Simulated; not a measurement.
Atomic calculation, with input and output: C³⁺

- system: C³⁺ (Z = 6, 3 electrons) in the configuration [He] 2s1. The nucleus has an rms radius of 2.9445 fm.
- method: Dirac Kohn-Sham, exchange-only LDA, spin-unpolarised, spherical densities, finite nucleus (the in-house radial solver)

The input:
```
Z 6
configuration [He] 2s1 2p0 3s0
relativity Dirac
functional lda,
spin unpolarised
j_filling energy
nucleus finite rms 2.9445 fm
c 137.035999084
```

Energies in input and log are in hartree, lengths in bohr (the nuclear radius in fm).

The run was one of a batch that the task file lists, launched with:
```bash
python <driver script> task.json out
```

Log:
```
1s1/2   1   2.0000         -12.00601746
2s1/2   1   1.0000          -2.00088410
2p1/2   1   0.0000          -1.71388986
2p3/2   1   0.0000          -1.71319334
3s1/2   1   0.0000          -0.71429154
Etot -34.16230950457617
Ekin 34.19364446194234
Encl -74.2808188418774
Eh 9.261653296931508
Exc -3.3367884215726153
err 3.3903880593555275e-10
it 13
```

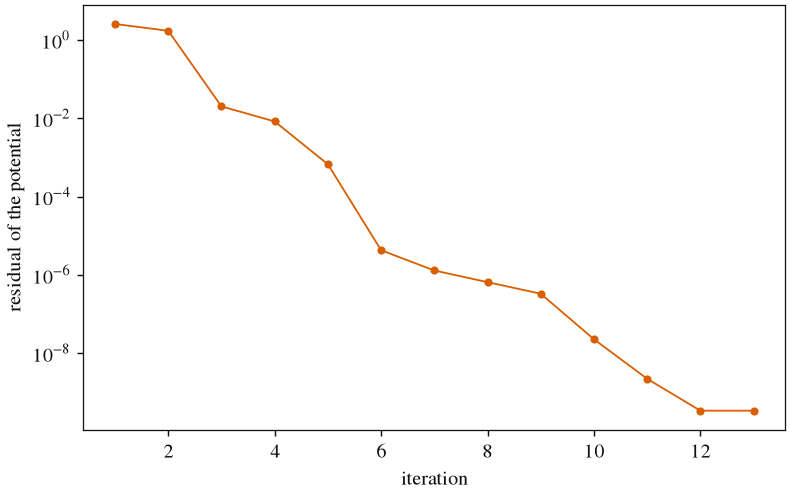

Figure 1. Convergence: residual of the potential against the iteration. The residual falls almost steadily, with no more than small rises or pauses. It goes from 2.5 to 3.4×10⁻¹⁰ in 13 steps.

Orbitals:

```csv
orbital,occupation,energy (eV),⟨r⟩ (bohr),outer maximum (bohr)
1s,2,−326.700,0.2713,0.175
2s,1,−54.447,1.293,1.09
2p1/2,0,−46.637,1.205,0.947
2p3/2,0,−46.618,1.205,0.948
3s,0,−19.437,3.235,3.03
```

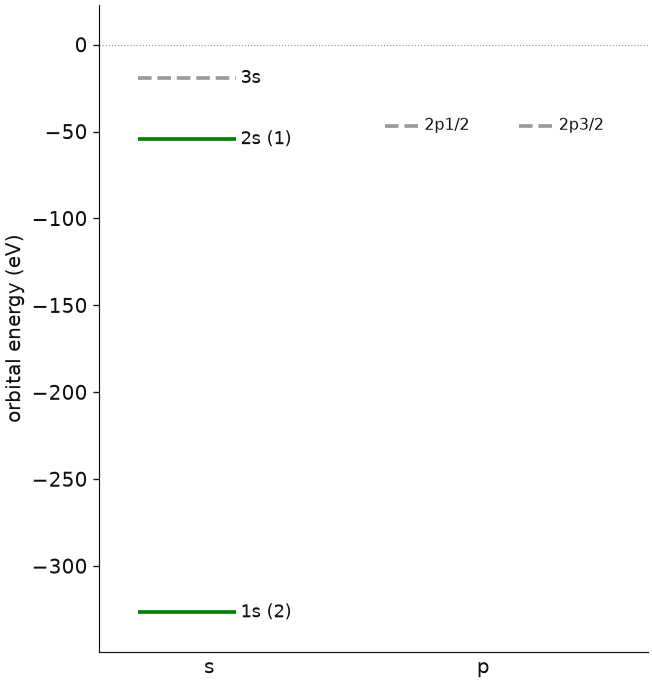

Figure 2. The outer levels are drawn by angular momentum (occupations in brackets, the lower j at the left of each column, empty levels dashed). The highest occupied level is 2s at −54.4 eV. From the top down the occupied levels run 2s (−54.4 eV), 1s (−326.7 eV). The lowest empty level drawn is 2p1/2 at −46.6 eV. Spin-orbit splittings: 2p 0.0190 eV.

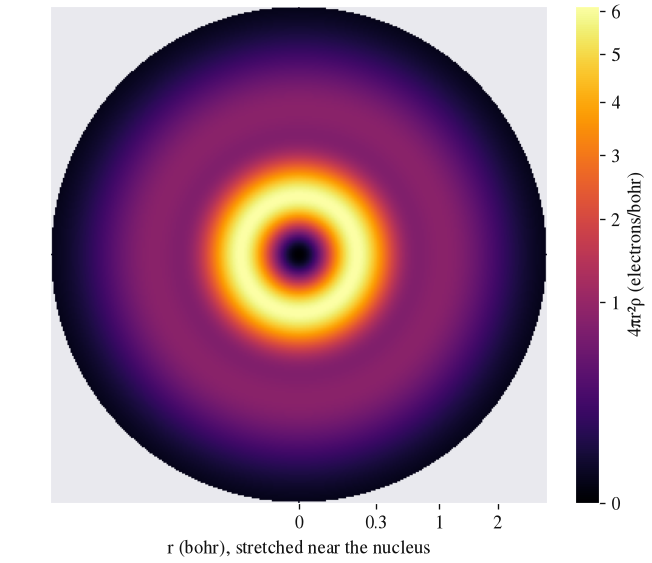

Figure 3. The radial density 4πr²ρ as a disc about the nucleus, with the radius drawn as r to the power 0.5. There are 2 maxima, at r = 0.172 and 1.06 bohr, parted by a minimum at 0.739 bohr, inside which lie 2.1 electrons.

Key numbers:

- outcome: converged
- total energy: −34.162310 hartree
- kinetic energy: 34.193644 hartree
- electron–nucleus energy: −74.280819 hartree
- Hartree energy: 9.261653 hartree
- exchange–correlation energy: −3.336788 hartree
- radius at density 0.001 e/bohr³: 2.47 bohr
- SCF iterations: 13
- hardware: 1 thread of Intel Xeon @ 2.90GHz, 163 GiB of memory available, shared host

Remarks:

The nucleus was changed on purpose (rms radius × 1.192), so it needn't be that of the element.

Timing: the run behind this took 0.03 s of wall time on one thread of Intel Xeon Platinum 8375C. The machine was shared with other jobs.
